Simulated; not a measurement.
# Converging the field response of a BaCeO3 (001), CeO2 faces film, part 3 of 3

Which settings does the induced dipole of a BaCeO3 (001), CeO2 faces film need, and which can be cut?

Plane-wave DFT, PBE, built-in PAW (the session's first sound run).

So far, equivalent conductor thickness p/(ε₀AE) (Å): step 2 (run, setting first choice) 9.34; step 14 (single point, box 26.9 Å (run 5)) 9.34; step 15 (run, box 26.9 Å (run 5)) 9.35; step 16 (run, box 26.9 Å (run 6)) 9.39; step 17 (run, box 26.9 Å (run 7)) 9.34.

## 18. Run, box 26.9 Å (run 8)

File input.yaml:

```yaml
crystal:
  lattice:
    - [4.44, 0.0, 0.0]
    - [0.0, 4.44, 0.0]
    - [0.0, 0.0, 26.88]
  atoms:
    - { symbol: Ce, position: [0.5, 0.5, 0.3348214286] }
    - { symbol: O, position: [0.0, 0.5, 0.3348214286] }
    - { symbol: O, position: [0.5, 0.0, 0.3348214286] }
    - { symbol: Ba, position: [0.0, 0.0, 0.4174107143] }
    - { symbol: O, position: [0.5, 0.5, 0.4174107143] }
    - { symbol: Ce, position: [0.5, 0.5, 0.5] }
    - { symbol: O, position: [0.0, 0.5, 0.5] }
    - { symbol: O, position: [0.5, 0.0, 0.5] }
    - { symbol: Ba, position: [0.0, 0.0, 0.5825892857] }
    - { symbol: O, position: [0.5, 0.5, 0.5825892857] }
    - { symbol: Ce, position: [0.5, 0.5, 0.6651785714] }
    - { symbol: O, position: [0.0, 0.5, 0.6651785714] }
    - { symbol: O, position: [0.5, 0.0, 0.6651785714] }
kpoints:
  mp_grid: { grid: [6, 6, 1] }
hamiltonian:
  xc: pbe
scf:
  occupations: { method: fixed }
  convergence: { dr2_threshold: 1.0e-08 }
efield:
  axis: 3
  dipole_correction: true
  ramp_position: 0.97
  ramp_width: 0.06
  amplitude: 0.1
output:
  write_potential: true
  write_density: true
  volumetric_format: npy
```

On the command line:

```bash
> dft run input.yaml --threads 4 --pin off --max-ram 6144MiB --backend cpu --events-out ev --progress --plain --runs-dir out
```

Numbers of over 12 decimals in the logs are rounded to 6 here.

The log of the run:

```text
[...]
Crystal: 13 atoms, lattice volume = 529.902 Å³
Basis set: ecut = 420 eV, 10433 PW (Γ)
Bands: 65, of which v1, the nominal top of the filled ones, is band 52 counted from 1 (51 counted from 0)
Symmetry: 8 space group operations
k-points: 10 of 36
[...]
k-point 0: bands = [... 48 lower, 0.9249, 0.9249, 1.0589, 1.0589, 2.9335, 3.0899, 3.1868, 3.2150, ... 9 higher]
  k-point 1: bands = [... 48 lower, 0.5881, 0.8219, 0.8834, 1.0114, 2.9329, 3.0897, 3.1217, 3.1483, ... 9 higher]
  k-point 2: bands = [... 48 lower, 0.3683, 0.7700, 0.8252, 0.9414, 2.9301, 3.0218, 3.0527, 3.0872, ... 9 higher]
  k-point 9: bands = [... 48 lower, 0.4867, 0.5800, 1.0389, 1.2059, 2.9139, 2.9826, 2.9999, 2.9999, ... 9 higher]
[key lines of the parts left out:]
SCF converged after 20 iterations
Free energy (F): -36185.261655 eV
Fermi energy:    1.205873 eV
Dipole field:    D = 0.034758 V/Å  (p = 0.101785 e·Å, saw-weighted, corrected)
```

Run time: 13 s. Hardware: 4 threads of Intel Xeon Platinum 8488C (Sapphire Rapids), shared host; peak memory 1.3 GiB.

The dipole corresponds to a conductor 9.343 Å thick, +0.00 % from the first choice, at 0.97 times its CPU time.

## 19. Single point, box 26.9 Å (run 6)

This step: plane-wave DFT, LDA, built-in PAW.

input.yaml, as its differences from that of step 18:

```diff
@@ -22,6 +22,6 @@
 hamiltonian:
-  xc: pbe
+  xc: lda
 scf:
   occupations: { method: fixed }
-  convergence: { dr2_threshold: 1.0e-08 }
+  convergence: { dr2_threshold: 1.0e-10 }
 efield:
```

The log of the run:

```text
[...]
Crystal: 13 atoms, lattice volume = 529.902 Å³
Basis set: ecut = 420 eV, 10433 PW (Γ)
Bands: 65, of which v1, the nominal top of the filled ones, is band 52 counted from 1 (51 counted from 0)
Symmetry: 8 space group operations
k-points: 10 of 36
[...]
k-point 0: bands = [... 48 lower, 0.5723, 0.5723, 0.7032, 0.7032, 2.5465, 2.7012, 2.8032, 2.8219, ... 9 higher]
  k-point 1: bands = [... 48 lower, 0.2222, 0.4690, 0.5314, 0.6559, 2.5459, 2.7011, 2.7324, 2.7541, ... 9 higher]
  k-point 2: bands = [... 48 lower, -0.0009, 0.4172, 0.4743, 0.5866, 2.5431, 2.6255, 2.6583, 2.6986, ... 9 higher]
  k-point 9: bands = [... 48 lower, 0.1206, 0.2183, 0.6811, 0.8463, 2.5257, 2.5776, 2.6093, 2.6093, ... 9 higher]
[key lines of the parts left out:]
SCF converged after 23 iterations
Free energy (F): -35213.114527 eV
Fermi energy:    0.846281 eV
Dipole field:    D = 0.034799 V/Å  (p = 0.101906 e·Å, saw-weighted, corrected)
```

It took 14 s on 4 threads; peak memory 1.3 GiB; 52 s of CPU time.

The dipole corresponds to a conductor 9.354 Å thick, +0.12 % from the first choice, at 1.0 times its CPU time.

## 20. Run, box 26.9 Å (run 9)

This step: plane-wave DFT, PBE, norm-conserving.

input.yaml, as its differences from that of step 19:

```diff
@@ -22,3 +22,4 @@
 hamiltonian:
-  xc: lda
+  xc: pbe
+  pseudopotentials: { kind: nc }
 scf:
```

The log of the run:

```text
Error: no pseudopotential record for Ce at <dir> Nothing was run.
  By this build's list the table `kind: nc`, `accuracy: standard` of `hamiltonian.pseudopotentials` has no Ce in this build's library.
Fix: take Ce from another table that serves this run, or name a record of your own for Ce alone.
  `kind`, and `accuracy` or `source` (`level` with this project's own files alone, `core` of norm-conserving files with no table named), under `hamiltonian.pseudopotentials` apply to every element of the deck. For PBE this build's library has files of Ce, which may not all serve this run, under
    kind: nc       accuracy: lanthanide_3plus (`lanthanide_3plus` for 3+ ions alone)
    kind: paw      source: dft or jth, or accuracy: standard or stringent (the limits of `source: dft`: that key's Limitations)
  To change Ce alone, name a record of the deck's `kind` under `hamiltonian.pseudopotentials.paw`, as `Ce: <path>` (`python -m dft.pseudopotential add <file.upf> <file.paw>` makes one from a UPF file).
  `python` is the interpreter of the environment that holds the engine's wheel, or a checkout's `.venv/bin/python`.
```

Elapsed: 0.03 s, on 4 threads; peak memory 0.12 GiB.

The input was rejected at the start.

The program's message: “Error: no pseudopotential record for Ce at <dir> Nothing was run.”

## 21. Run, box 26.9 Å (run 10)

This step: plane-wave DFT, PBE, JTH PAW.

input.yaml, as its differences from that of step 20:

```diff
@@ -23,3 +23,3 @@
   xc: pbe
-  pseudopotentials: { kind: nc }
+  pseudopotentials: { kind: paw, source: jth }
 scf:
```

The log of the run:

```text
[...]
k-point 0: bands = [... 48 lower, 0.8853, 0.8853, 1.0161, 1.0161, 2.8513, 3.0066, 3.1054, 3.1306, ... 9 higher]
  k-point 1: bands = [... 48 lower, 0.5351, 0.7881, 0.8478, 0.9722, 2.8506, 3.0063, 3.0397, 3.0639, ... 9 higher]
  k-point 2: bands = [... 48 lower, 0.3051, 0.7403, 0.7959, 0.9087, 2.8475, 2.9395, 2.9688, 3.0035, ... 9 higher]
  k-point 9: bands = [... 48 lower, 0.4334, 0.5168, 0.9730, 1.1388, 2.8313, 2.9009, 2.9165, 2.9165, ... 9 higher]
[key lines of the parts left out:]
SCF converged after 23 iterations
Free energy (F): -36102.529693 eV
Fermi energy:    1.138796 eV
Dipole field:    D = 0.034805 V/Å  (p = 0.101923 e·Å, saw-weighted, corrected)
```

It took 85 s on 4 threads; peak memory 4.2 GiB.

The dipole corresponds to a conductor 9.356 Å thick, +0.14 % from the first choice, at 6.3 times its CPU time.

## 22. The series together

Times are for 4 threads of Intel Xeon Platinum 8488C (Sapphire Rapids), shared host. The runs compared:

| no. | setting | equivalent conductor thickness p/(ε₀AE) (Å) | time | memory (GiB) |
| --- | --- | --- | --- | --- |
| 1 | first choice | 9.343 | 14 s | 1.3 |
| 2 | cutoff 250 eV | 9.369 | 7.1 s | 0.81 |
| 3 | cutoff 330 eV | 9.343 | 9.9 s | 1 |
| 4 | cutoff 600 eV | 9.343 | 23 s | 1.9 |
| 5 | mesh 1x1 | 9.752 | 1.8 s | 0.61 |
| 6 | mesh 2x2 | 9.327 | 3.3 s | 1.00 |
| 7 | mesh 3x3 | 9.337 | 5.1 s | 0.91 |
| 8 | mesh 12x12 | 9.343 | 42 s | 1.7 |
| 9 | vacuum 10 Å | 9.337 | 10 s | 1.0 |
| 10 | vacuum 14 Å | 9.343 | 12 s | 1.2 |
| 11 | vacuum 26 Å | 9.342 | 17 s | 1.5 |
| 12 | field 0.005 V/Å | 9.343 | 12 s | 1.3 |
| 13 | field 0.03 V/Å | 9.342 | 12 s | 1.3 |
| 14 | field 0.3 V/Å | 9.348 | 14 s | 1.3 |
| 15 | SCF threshold 1e-04 eV | 9.393 | 13 s | 1.3 |
| 16 | SCF threshold 1e-06 eV | 9.345 | 13 s | 1.3 |
| 17 | SCF threshold 1e-08 eV | 9.343 | 13 s | 1.3 |
| 18 | LDA, built-in PAW (420 eV) | 9.354 | 14 s | 1.3 |
| 19 | PBE, JTH PAW (1380 eV) | 9.356 | 85 s | 4.2 |

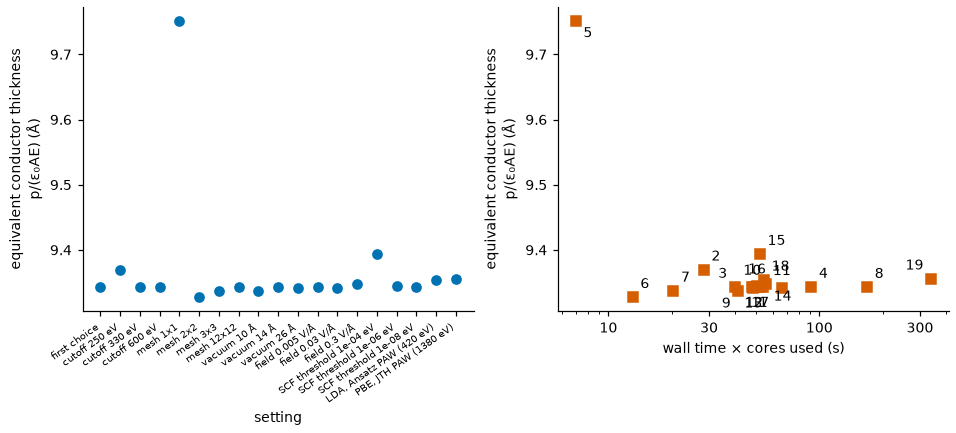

The series as plots; the last panel sets the first result against cost, with the runs numbered as in the table.

## 23. Results

| Quantity | Value |
| --- | --- |
| equivalent conductor thickness, first choice | 9.343 Å |
| equivalent conductor thickness, cutoff 600 eV | 9.343 Å |
| equivalent conductor thickness, mesh 1x1 | 9.752 Å |
| equivalent conductor thickness, vacuum 26 Å | 9.342 Å |
| equivalent conductor thickness, LDA, built-in PAW (420 eV) | 9.354 Å |

What this shows: The first choice gives 9.34 Å. Numerical settings off by more than 1 % against it: mesh 1x1 (+4.4 %). The cheapest single change that stays within 0.5 % is mesh 2x2, at 23 % of the CPU time. Functionals and files move it by +0.1 % (LDA, built-in PAW (420 eV)) and +0.1 % (PBE, JTH PAW (1380 eV)). The film is symmetric and its atoms are held, so the dipole is the electronic response to the field alone. Times of a few seconds on a shared host rank the settings only roughly. In 1 run of the series (vacuum 10 Å) the program warns that electrons reach the sawtooth's ramp, which makes dipole and work function less sure.

[Logs are printed without paths, hosts, clocks, repeated set-up lines and the standing remarks that a program may print on its own settings, such as how far it seeks lower states.]

[Hosts, paths, dates, database ids (printed as entryN), source tags and the programs' standing remarks are cut or masked in the printed files.]

[Maps of the electrostatic potential energy from the program leave out the sawtooth potential of an applied field or a dipole correction, so their vacuum need not be flat; planar profiles and work functions include it.]
